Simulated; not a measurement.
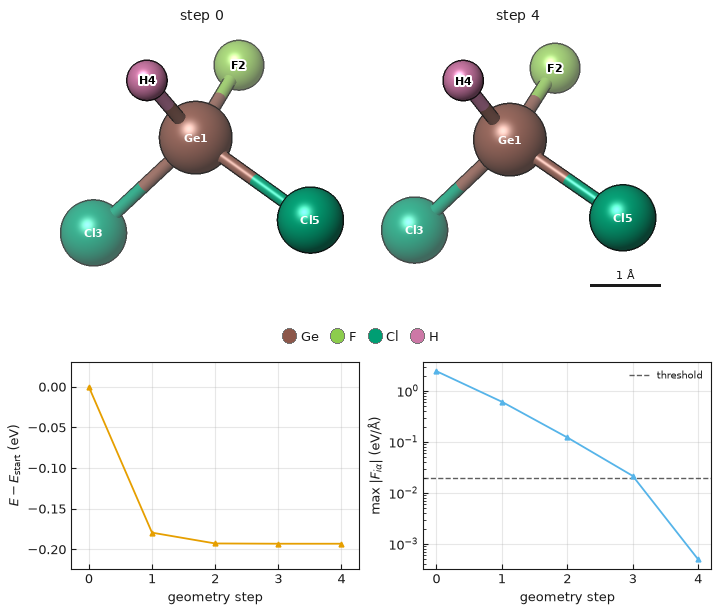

First and last geometry of a relaxation of GeHCl₂F, with the history of the run. Style: ball-and-stick. Shown at a tilt.

The run prepares the start of a later molecular dynamics calculation, from a guessed geometry.

All numbers below come from an electronic-structure code, RKS BHLYP/def2-SVP. Settings: no spin polarisation; force threshold 0.02 eV/Å; at most 40 steps.

Q: What do the curves and the structures tell?

A: It converged. The energy falls by 0.193 eV in 4 geometry steps. Largest force component: 2.4 eV/Å at the start, 0.0005 eV/Å at the end. The largest moves after the best rigid fit, 0.085 Å, are those of Cl3 and Cl5. Largest moves by element: Cl 0.085 Å, Ge 0.060 Å, F 0.043 Å, H 0.008 Å. Among the contacts that change: Ge1–Cl3 2.220 → 2.125 Å, Ge1–H4 1.549 → 1.513 Å, Ge1–F2 1.680 → 1.714 Å. Among the angles between lasting bonds that change: F2–Ge1–Cl3 109.5° → 106.8°, Cl3–Ge1–H4 109.5° → 112.2°. The run took 26 s on 1 thread of Arm Neoverse V1, with other jobs on the host, peak memory 0.19 GiB.
